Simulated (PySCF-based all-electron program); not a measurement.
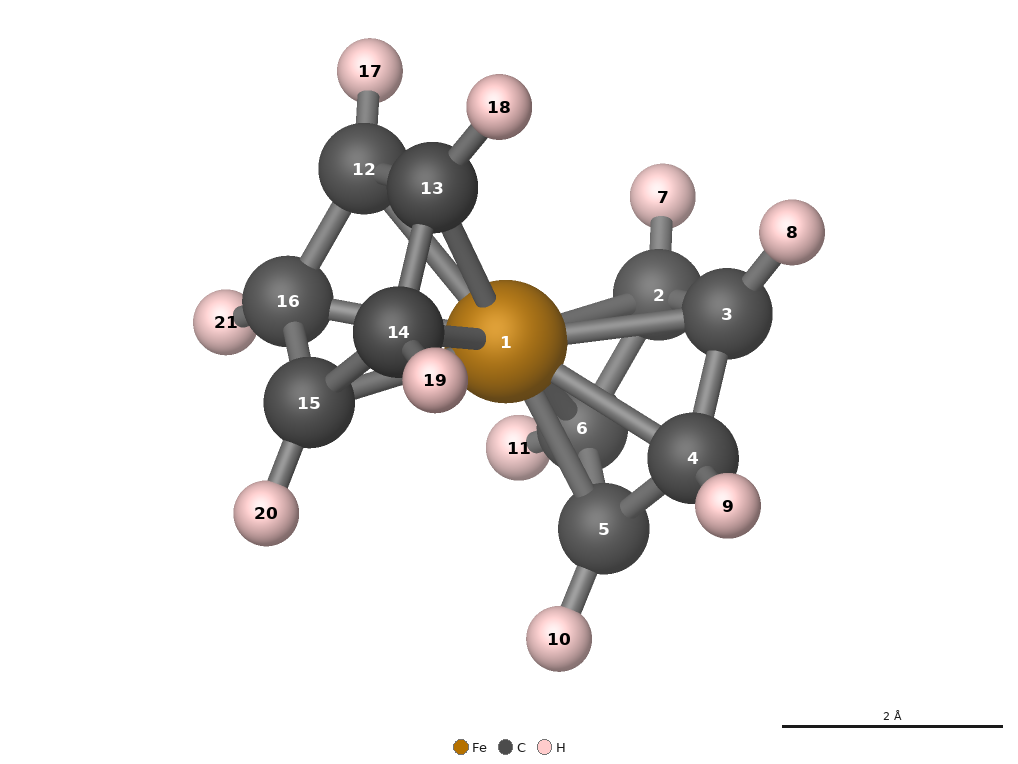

Simulated data, not a measurement (program: PySCF-based all-electron program).

Charge 0, singlet. Geometry: a fixed input geometry, not necessarily a minimum.

Give these bond angles: C2–Fe1–C3, Fe1–C2–C3, Fe1–C2–H7, C3–C2–C6, C3–C2–H7.

```csv
angle,degrees
C2–Fe1–C3,41.1
Fe1–C2–C3,69.4
Fe1–C2–H7,126.2
C3–C2–C6,108.0
C3–C2–H7,126.0
```
